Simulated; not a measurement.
# LaSb: what the fields show

Input

```
crystal:
  lattice:
    - [-0.0327500751, 3.2750075084, 3.2750075084]
    - [3.2750075084, -0.0327500751, 3.2750075084]
    - [3.2422574333, 3.2422574333, 0.0]
  atoms:
    - { symbol: La, position: [0.5, 0.5, 0.5] }
    - { symbol: Sb, position: [0.0, 0.0, 0.0] }
basis:
  ecutwfc: 420
kpoints:
  mp_grid: { grid: [12, 12, 12] }
hamiltonian:
  xc: pbe
scf:
  occupations: { method: gaussian, width: 0.15 }
output:
  forces: true
  stress: true
  eigenvalues: true
  write_density: true
  write_potential: true
  elf: true
  volumetric_format: npy
```

Command:

```sh
dft run input.yaml --threads 2 --pin off --max-ram 5120MiB --backend cpu --events-out ev --progress --plain --runs-dir out
```

Below, planes, directions and counts refer to the conventional cell (a = 4.59 Å, b = 4.68 Å, c = 6.55 Å, α = 90.00°, β = 90.00°, γ = 90.00°).

Space group Immm; a generated structure, not necessarily the stable one; built by placing these elements on a known structure type; changed on purpose from its base cell (engineering shear strain xy -0.0200, equal normal strain along x and y +0.0000).

Level of theory: DFT PBE, scalar-relativistic, plane waves, PAW.

Core electrons are frozen (PAW), and the valence fields are smoothed inside the atomic spheres.

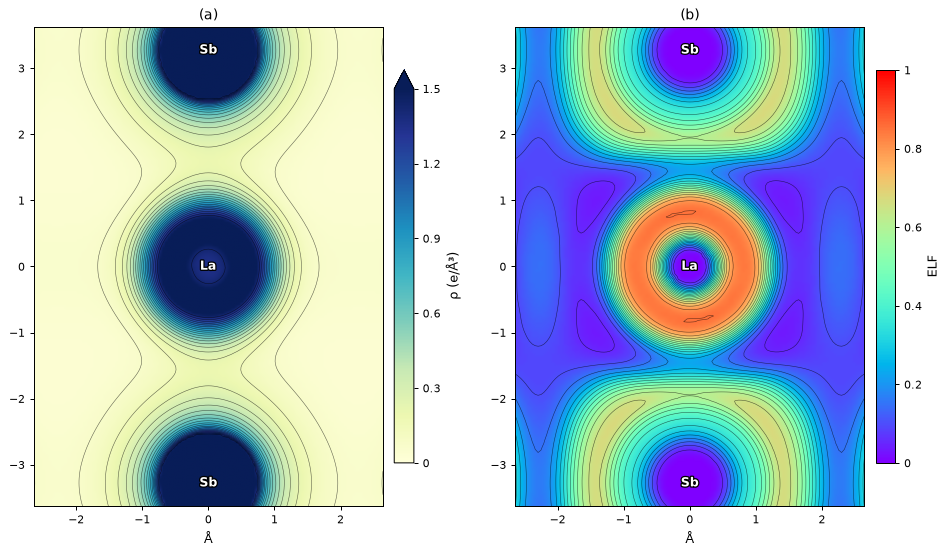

Figure 1. (a) valence charge density (pseudo); (b) ELF on the (010) plane of the conventional cell.

> What does the map show?

- The plane passes through La and Sb nuclei.
- La–Sb (3.28 Å): ρ is about 0.19 e/Å³ halfway; the ELF peaks at about 0.60 in the valence shell of Sb, 1.3 Å from its nucleus, and drops to about 0.25 between the two atoms (no localised pair shows between them).
- Between the atoms the lowest density in this plane is 0.03 e/Å³.
- The features right at La lie inside the PAW spheres, where the map follows smoothed inner orbitals and isn't to be read closely.

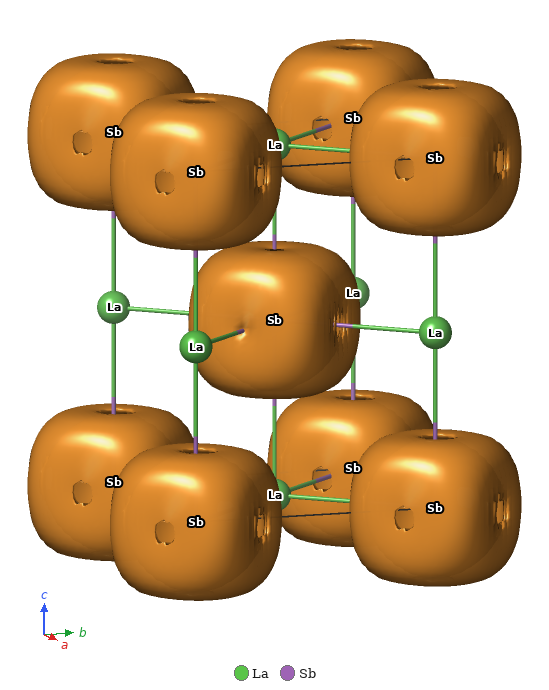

Figure 2. Isosurface of the electron localisation function at 0.6 (orange), seen slightly off an axis. Only the valence region is drawn (cores and ρ < 0.01 e/Å³ removed). Sticks mark near contacts.

> What do the ELF domains correspond to?

The ELF exceeds this value in two regions wrapped around Sb (the valence shell of each), counted in one cell of 4 atoms. Any copies at cell faces, edges or corners count once.

> Does the calculation give a band gap?

It is metallic or semimetallic at this level of theory: no gap opens.

The PBE single point behind this (2 atoms in its input) needed 13 s (wall time) on 2 threads of Arm Neoverse V1, with a peak memory of 0.57 GiB. The host was shared, so the time is rough. The program was a development build.
